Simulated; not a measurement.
# InTe monolayer: modes against uniaxial strain along a, the zigzag direction, with the width clamped, part 2 of 3

Aim: how do the optical modes of InTe monolayer shift and split under this strain?

DFT PBE, scalar-relativistic, plane waves, PAW; PAW set soft_1.

So far: Set-up; Relaxation.

### 3. Tight relaxation

Phonons need small forces and stress, so the relaxation is finished with tight tolerances on 9×9×1 k points.

Input file input.yaml:

```yaml
crystal:
  lattice:
    - [4.383239342, 0.0, 0.0]
    - [-2.191619671, 3.7959966211, 0.0]
    - [0.0, 0.0, 34.500008]
  atoms:
    - { symbol: In, position: [0.3333333333, 0.6666666667, 0.3597463022] }
    - { symbol: In, position: [0.3333333333, 0.6666666667, 0.2779347093] }
    - { symbol: Te, position: [0.6666666667, 0.3333333333, 0.3998381146] }
    - { symbol: Te, position: [0.6666666667, 0.3333333333, 0.2378428969] }
  periodic: [true, true, false]
kpoints:
  mp_grid: { grid: [9, 9, 1] }
hamiltonian:
  xc: pbe
  pseudopotentials: { kind: paw, paw: { folder: soft_1 } }
scf:
  occupations: { method: fixed }
output:
  forces: true
  stress: true
  eigenvalues: true
  write_density: true
  write_potential: true
  elf: true
  volumetric_format: npy
relax:
  adjacent_minimum: "off"
  f_tol: 0.001
  max_steps: 60
  cell: { stress_2d_tol: 0.002 }
```

On the command line:

```console
$ dft run input.yaml --threads 4 --pin off --max-ram 16384MiB --backend cpu --events-out ev --progress --plain --runs-dir out
```

Numbers of over 12 decimals in the logs are rounded to 6 here.

The log of the run:

```text
[...]
Crystal: 4 atoms, lattice volume = 574.037 Å³
Basis set: ecut = 420 eV, 11293 PW (Γ), exchange–correlation on 60×60×480 points (8 copies of the dense FFT grid, shifted against one another)
Bands: 35, of which v1, the nominal top of the filled ones, is band 29 counted from 1 (28 counted from 0)
Symmetry: 12 space group operations
[...]
--- Relaxed structure (1 steps of the walk, 1 accepted, 1 SCFs on fresh bases) ---
[...]
cell:  # Å, volume = 574.0374 Å³
    - [4.383239, 0.0, 0.0]
    - [-2.191620, 3.795997, 0.0]
    - [0.0, 0.0, 34.500008]
  atoms:
    - { symbol: In, position: [0.333333, 0.666667, 0.3597463022] }
    - { symbol: In, position: [0.333333, 0.666667, 0.277935] }
    - { symbol: Te, position: [0.666667, 0.333333, 0.3998381146] }
    - { symbol: Te, position: [0.666667, 0.333333, 0.2378428969] }
[key lines of the parts left out:]
SCF converged after 8 iterations
Free energy (F): -25157.298708 eV
Fermi energy:    -5.411886 eV
P = ½ c Tr σ = -0.0003 N/m
```

It took 13 s on 4 threads of Intel Xeon Platinum 8488C (Sapphire Rapids), shared host; peak memory 1.1 GiB.

Little changed from the start: no atom moved by 0.005 Å and no cell edge by 0.1 %.

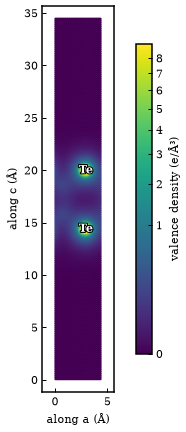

Valence density in the ac plane at fractional y = 0.333, with atoms of Te within 0.2 Å of it. It is the smooth field of the valence electrons, not physical close to the nuclei. The colour scale is stretched toward low values.

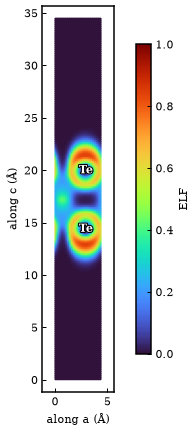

ELF in the ac plane at fractional y = 0.333, with atoms of Te within 0.2 Å of it. It is the smooth field of the valence electrons, not physical close to the nuclei.

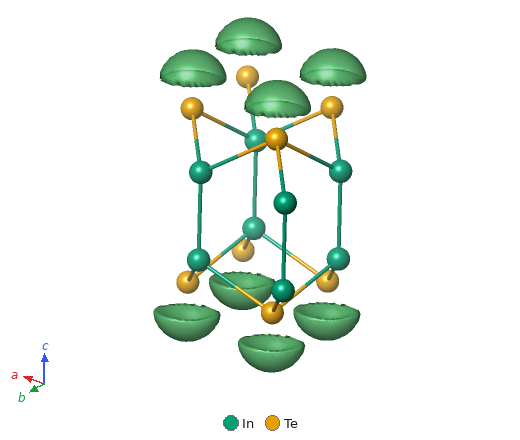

Surface of ELF = 0.76. 2×2×1 cells are drawn.

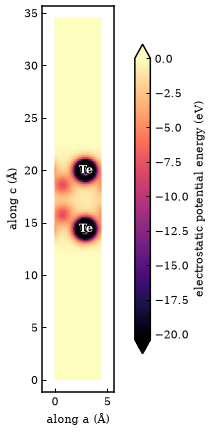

Electrostatic potential energy in the ac plane at fractional y = 0.333, with atoms of Te within 0.2 Å of it. With pseudopotentials it is smooth inside the atoms' cores, unlike the true potential.

The largest force component left is 0.42 meV/Å, within the tolerances set.

### 4. Zone-centre response at rest

Phonons follow from the second derivative of the energy, found here by linear response.

The modes at rest are the reference of the series.

Changes to input.yaml since step 3:

```diff
@@ -19,13 +19,4 @@
 output:
-  forces: true
-  stress: true
   eigenvalues: true
-  write_density: true
-  write_potential: true
-  elf: true
-  volumetric_format: npy
-relax:
-  adjacent_minimum: "off"
-  f_tol: 0.001
-  max_steps: 60
-  cell: { stress_2d_tol: 0.002 }
+phonons:
+  method: dfpt
```

The log of the run:

```text
Warning: crystal.symmetry: narrowed to the stabiliser of the run's FFT grids — unitary ops 12 → 6. A phonons.method: dfpt run fills in the rows of the dynamical matrix that it does not solve by its symmetry operations, which is exact only for operations that map its FFT grids onto themselves: filled in by any other, the frequencies could depend on the order in which like atoms are typed, or, by more than the grids' own error, on where the crystal sits among the grids' points. Excluded: 6 operations. The run can therefore solve more perturbations, solve them on more k-points, or both, and cost more. [rest of the remark cut]
[...]
Crystal: 4 atoms, lattice volume = 574.037 Å³
Basis set: ecut = 420 eV, 11293 PW (Γ), exchange–correlation on 60×60×480 points (8 copies of the dense FFT grid, shifted against one another)
Bands: 35, of which v1, the nominal top of the filled ones, is band 29 counted from 1 (28 counted from 0)
Symmetry: 12 space group operations
k-points: 25 of 81 (irreducible under 2 space group operations, time reversal used)
[...]
SCF iter  12: F=-25157.298708 eV  HF=-25157.298708 eV  |F-HF|=6.55e-11  |Δ(HF+E_count)|=  1.09e-11  Δρ=3.33e-8  dr2=1.16e-11  ethr=1.00e-12  ⟨swp⟩=27.7  Hψ=8769  notcnv=0
SCF 1 converged in 12 iterations: F = -25157.298708 eV  dr2 = 1.16e-11
[...]
DFPT response loops at Γ: preconditioner auto → none (the input reference at scf.mixing.eps_inf says where Resta's filter doesn't serve); β = 0.50; Broyden in place of MSR1
SCF converged after 12 iterations
Free energy (F): -25157.298708 eV
[...]
Internal energy: -25157.298708 eV  (E = F + TS)
E sigma→0 (E₀):  -25157.298708 eV
Fermi energy:    -5.411887 eV
[...]
--- Band table (eV; the first three rows and the last of 25) ---
  k-point 0: bands = [... 25 lower, -5.8386, -5.7302, -5.7302, -5.4638, -4.0668, -3.1874, -1.6593 (-1.6593°), -1.6593 (-1.6593°), ... 2 higher]
  k-point 1: bands = [... 25 lower, -6.3540, -5.9959, -5.8678, -5.4119, -3.5228, -2.6939, -1.9483, -1.4936 (-1.4936°), ... 2 higher]
  k-point 2: bands = [... 25 lower, -6.9514, -6.3379, -6.1738, -5.5271, -3.2270, -2.9915, -1.4131 (-1.4131°), -1.2177 (-1.2177°), ... 2 higher]
  k-point 24: bands = [... 25 lower, -7.5690, -7.2878, -6.7715, -6.0016, -3.0573, -2.6170, -1.8807, -0.8725, ... 2 higher]
  ° read free of the cell's end (the report's vacuum.weakly_bound_levels)
--- Phonons (Γ-DFPT): 8 representative perturbations + reference, on 25 of 81 k-points (Σ response iterations 32) ---
  ASR residual: 1.585e-5 → 0.000e0 eV/Å²; symmetrization residual: 4.916e-5 eV/Å²
  The last average, over the group as it would stand without the narrowing to the FFT grids, took up to 7.776e-6 eV/Å² of the zone centre's force constants
  ASR residual per site (eV/Å²): 4.77e-6 1.59e-5 5.60e-6 5.17e-6
  Γ frequencies (cm⁻¹): 0.00 0.00 0.00 31.24 31.24 79.46 130.47 130.47 134.89 134.89 152.68 194.03
  non-analytic LO–TO correction: not included (Born effective charges unavailable; polar crystals: no LO–TO splitting at Γ)
```

It took 94 s on 4 threads; peak memory 2.3 GiB.

This step gave:

- sum-rule residual before enforcement: 1.59e-5 eV/Å²
- point group: -6m2
- highest optical mode at the zone centre (no LO-TO term): 194.0 cm⁻¹
- lowest optical zone-centre mode: 31.24 cm⁻¹

Without the LO-TO term. Patterns of degenerate modes are one choice out of their space. The modes at Γ (shares of kinetic energy by element, %):

```csv
mode,frequency (cm⁻¹),symmetry,In %,Te %
1,0.0,acoustic,47,53
2,0.0,acoustic,47,53
3,0.0,acoustic,47,53
4,31.2,E'',49,51
5,31.2,E'',49,51
6,79.5,A1',15,85
7,130.5,E'',51,49
8,130.5,E'',51,49
9,134.9,E',53,47
10,134.9,E',53,47
11,152.7,A2'',53,47
12,194.0,A1',85,15
```

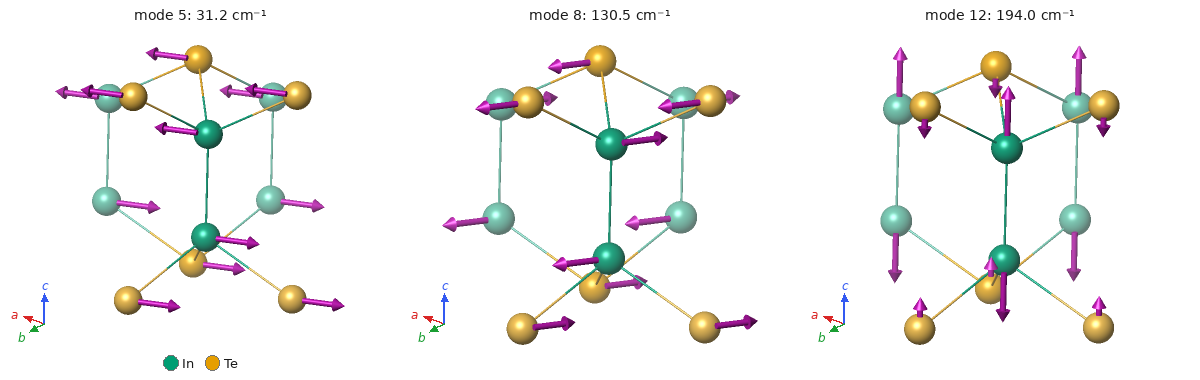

Displacement patterns of modes 5, 8 and 12 at Γ; arrows are exaggerated. Some periodic images of atoms are drawn too.

Before it was imposed, the acoustic sum rule was missed by 1.6e-5 eV/Å². Small misses are needed for a sound result but don't prove that mesh and cutoff are converged. The lowest optical mode is real, 31.2 cm⁻¹.

### 5. A member of the series: uniaxial strain of +5 % along a, the zigzag direction, with the width clamped

The cell takes a uniaxial strain of +5 % along a, the zigzag direction, with the width clamped. The cell is held, and the atoms relax in it.

Input file input.yaml:

```yaml
crystal:
  lattice:
    - [4.6024013091, 0.0, 0.0]
    - [-2.3012006545, 3.7959966211, 0.0]
    - [0.0, 0.0, 34.500008]
  atoms:
    - { symbol: In, position: [0.3311282963, 0.6622565926, 0.3598444648] }
    - { symbol: In, position: [0.3311282963, 0.6622565926, 0.2778365467] }
    - { symbol: Te, position: [0.6688717037, 0.3377434074, 0.3985551902] }
    - { symbol: Te, position: [0.6688717037, 0.3377434074, 0.2391258213] }
  periodic: [true, true, false]
kpoints:
  mp_grid: { grid: [9, 9, 1] }
hamiltonian:
  xc: pbe
  pseudopotentials: { kind: paw, paw: { folder: soft_1 } }
scf:
  occupations: { method: gaussian, width: 0.02 }
output:
  forces: true
  stress: true
  eigenvalues: true
relax:
  adjacent_minimum: "off"
  f_tol: 0.001
  max_steps: 60
```

The log of the run:

```text
[...]
F+E_penalty+E_count = -25157.25021946 eV   max|allowed force component| = 7.262e-5 eV/Å
  cell:  # Å, volume = 602.7393 Å³
    - [4.6024013091, -3.031087038352802e-11, 0.0]
    - [-2.301200654525, 3.795997, 0.0]
    - [0.0, 0.0, 34.500008]
  atoms:
    - { symbol: In, position: [0.330613, 0.661226, 0.359871] }
    - { symbol: In, position: [0.330613, 0.661226, 0.277810] }
    - { symbol: Te, position: [0.669387, 0.338774, 0.398226] }
    - { symbol: Te, position: [0.669387, 0.338774, 0.239455] }
[key lines of the parts left out:]
SCF converged after 5 iterations
Free energy (F): -25157.250219 eV
Fermi energy:    -4.873056 eV
P = ½ c Tr σ = -1.1223 N/m
```

Elapsed: 33 s, on 4 threads; peak memory 1.1 GiB.

Step by step:

```csv
step,energy less that of the first step (eV),largest force component (eV/Å)
1,0.0000,0.0592
2,-0.0001,0.0627
3,-0.0009,0.0047
4,-0.0009,0.0001
```

Forces are held to the 4 operations that the run works with; a distortion that breaks them can't arise in this run.

The atoms that moved most (Å):

```csv
atom,dx,dy,dz,length
Te4,0.000,0.004,0.011,0.012
Te3,0.000,0.004,-0.011,0.012
```

Final coordinates:

```xyz
4
Lattice="4.6024 0.0000 0.0000 -2.3012 3.7960 0.0000 0.0000 0.0000 34.5000" Properties=species:S:1:pos:R:3
In    0.0000    2.5100   12.4156
In    0.0000    2.5100    9.5844
Te    2.3012    1.2860   13.7388
Te    2.3012    1.2860    8.2612
```

Numbers from this step:

```
gap on the k-mesh : 0.9137 eV
area per atom     : 4.368 Å²
```

The largest force component left is 0.073 meV/Å.

### 6. Modes of this member: uniaxial strain of +5 % along a, the zigzag direction, with the width clamped

The zone-centre modes follow for uniaxial strain of +5 % along a, the zigzag direction, with the width clamped.

Input file input.yaml:

```yaml
crystal:
  lattice:
    - [4.6024013091, 0.0, 0.0]
    - [-2.3012006545, 3.7959966211, 0.0]
    - [0.0, 0.0, 34.500008]
  atoms:
    - { symbol: In, position: [0.3306130431, 0.6612260862, 0.3598710063] }
    - { symbol: In, position: [0.3306130431, 0.6612260862, 0.2778100052] }
    - { symbol: Te, position: [0.6693869569, 0.3387739138, 0.3982261682] }
    - { symbol: Te, position: [0.6693869569, 0.3387739138, 0.2394548433] }
  periodic: [true, true, false]
kpoints:
  mp_grid: { grid: [9, 9, 1] }
hamiltonian:
  xc: pbe
  pseudopotentials: { kind: paw, paw: { folder: soft_1 } }
scf:
  occupations: { method: fixed }
output:
  eigenvalues: true
phonons:
  method: dfpt
```

The log of the run:

```text
[...]
Crystal: 4 atoms, lattice volume = 602.739 Å³
Basis set: ecut = 420 eV, 11817 PW (Γ), exchange–correlation on 64×64×480 points (8 copies of the dense FFT grid, shifted against one another)
Bands: 35, of which v1, the nominal top of the filled ones, is band 29 counted from 1 (28 counted from 0)
Symmetry: 4 space group operations
k-points: 25 of 81 (irreducible under 2 space group operations, time reversal used)
[...]
SCF iter  11: F=-25157.250219 eV  HF=-25157.250219 eV  |F-HF|=2.91e-11  |Δ(HF+E_count)|=  2.18e-10  Δρ=8.30e-8  dr2=4.07e-11  ethr=1.00e-12  ⟨swp⟩=26.0  Hψ=9439  notcnv=0
SCF 1 converged in 11 iterations: F = -25157.250219 eV  dr2 = 4.07e-11
[...]
SCF converged after 11 iterations
Free energy (F): -25157.250219 eV
[...]
Internal energy: -25157.250219 eV  (E = F + TS)
E sigma→0 (E₀):  -25157.250219 eV
Fermi energy:    -5.330065 eV
[...]
--- Band table (eV; the first three rows and the last of 25) ---
  k-point 0: bands = [... 25 lower, -6.0340, -5.9245, -5.8115, -5.4101, -4.4163, -3.4942, -1.9794 (-1.9794°), -1.7700 (-1.7700°), ... 2 higher]
  k-point 1: bands = [... 25 lower, -6.3752, -6.3172, -6.1740, -5.3301, -3.8886, -3.1057, -2.0242, -1.8024 (-1.8024°), ... 2 higher]
  k-point 2: bands = [... 25 lower, -6.8521, -6.6634, -6.4841, -5.4612, -3.6026, -3.2693, -1.5783, -1.5070, ... 2 higher]
  k-point 24: bands = [... 25 lower, -7.5206, -7.2939, -6.7011, -5.9890, -3.0624, -2.5429, -1.8361, -0.9608, ... 2 higher]
  ° read free of the cell's end (the report's vacuum.weakly_bound_levels)
[...]
ASR residual: 1.456e-4 → 0.000e0 eV/Å²; symmetrization residual: 5.946e-5 eV/Å²
[...]
ASR residual per site (eV/Å²): 1.35e-4 1.46e-4 8.29e-5 9.14e-5
[...]
```

Wall time 2 min (4 threads); peak memory 2.3 GiB; 7.4 min of CPU time.

This step gave:

| Property | Result |
| --- | --- |
| sum-rule residual before enforcement | 1.46e-4 eV/Å² |
| point group | mm2 |
| highest optical mode at the zone centre (no LO-TO term) | 186.7 cm⁻¹ |
| lowest optical zone-centre mode | 30.38 cm⁻¹ |

Without the LO-TO term. Patterns of degenerate modes are one choice out of their space. The modes at Γ (shares of kinetic energy by element, %):

```csv
mode,frequency (cm⁻¹),symmetry,In %,Te %
1,0.0,acoustic,47,53
2,0.0,acoustic,47,53
3,0.0,acoustic,47,53
4,30.4,B1,49,51
5,31.6,A2,50,50
6,76.5,A1,13,87
7,122.6,A2,50,50
8,127.0,B1,51,49
9,127.9,B2,53,47
10,131.5,A1,53,47
11,144.2,B1,53,47
12,186.7,A1,87,13
```

The lowest optical mode is real, 30.4 cm⁻¹, and the highest lies at 186.7 cm⁻¹.

For the highest optical mode at the zone centre (no LO-TO term), step 4 gave 194 cm⁻¹; this run, with strain 5 %, gives 187 cm⁻¹ (-4 %).

### 7. A member of the series: uniaxial strain of -3 % along a, the zigzag direction, with the width clamped

The cell takes a uniaxial strain of -3 % along a, the zigzag direction, with the width clamped. The cell is held, and the atoms relax in it.

Input file input.yaml:

```yaml
crystal:
  lattice:
    - [4.2517421618, 0.0, 0.0]
    - [-2.1258710809, 3.7959966211, 0.0]
    - [0.0, 0.0, 34.500008]
  atoms:
    - { symbol: In, position: [0.3345279566, 0.6690559132, 0.3597000432] }
    - { symbol: In, position: [0.3345279566, 0.6690559132, 0.2779809683] }
    - { symbol: Te, position: [0.6654720434, 0.3309440868, 0.4004661855] }
    - { symbol: Te, position: [0.6654720434, 0.3309440868, 0.237214826] }
  periodic: [true, true, false]
kpoints:
  mp_grid: { grid: [9, 9, 1] }
hamiltonian:
  xc: pbe
  pseudopotentials: { kind: paw, paw: { folder: soft_1 } }
scf:
  occupations: { method: gaussian, width: 0.02 }
output:
  forces: true
  stress: true
  eigenvalues: true
relax:
  adjacent_minimum: "off"
  f_tol: 0.001
  max_steps: 60
```

The log of the run:

```text
[...]
Crystal: 4 atoms, lattice volume = 556.816 Å³
Basis set: ecut = 420 eV, 10897 PW (Γ), exchange–correlation on 60×60×480 points (8 copies of the dense FFT grid, shifted against one another)
Bands: 35, of which v1, the nominal top of the filled ones, is band 29 counted from 1 (28 counted from 0)
Symmetry: 4 space group operations
[...]
F+E_penalty+E_count = -25157.27824091 eV   max|allowed force component| = 1.317e-4 eV/Å
  cell:  # Å, volume = 556.8163 Å³
    - [4.2517421618, 0.0, 0.0]
    - [-2.1258710809, 3.7959966211, 0.0]
    - [0.0, 0.0, 34.500008]
  atoms:
    - { symbol: In, position: [0.335152, 0.670303, 0.359678] }
    - { symbol: In, position: [0.335152, 0.670303, 0.278003] }
    - { symbol: Te, position: [0.664848, 0.329697, 0.400777] }
    - { symbol: Te, position: [0.664848, 0.329697, 0.236904] }
[key lines of the parts left out:]
SCF converged after 5 iterations
Free energy (F): -25157.278241 eV
Fermi energy:    -4.669767 eV
P = ½ c Tr σ = 0.8400 N/m
```

Elapsed: 31 s, on 4 threads; peak memory 1.1 GiB; 2 min of CPU time.

(Part 2 of 3 ends here.)

[Logs are printed without paths, hosts, clocks, repeated set-up lines and the standing remarks that a program may print on its own settings, such as how far it seeks lower states.]

[Hosts, paths, dates, database ids (printed as entryN), source tags and the programs' standing remarks are cut or masked in the printed files.]
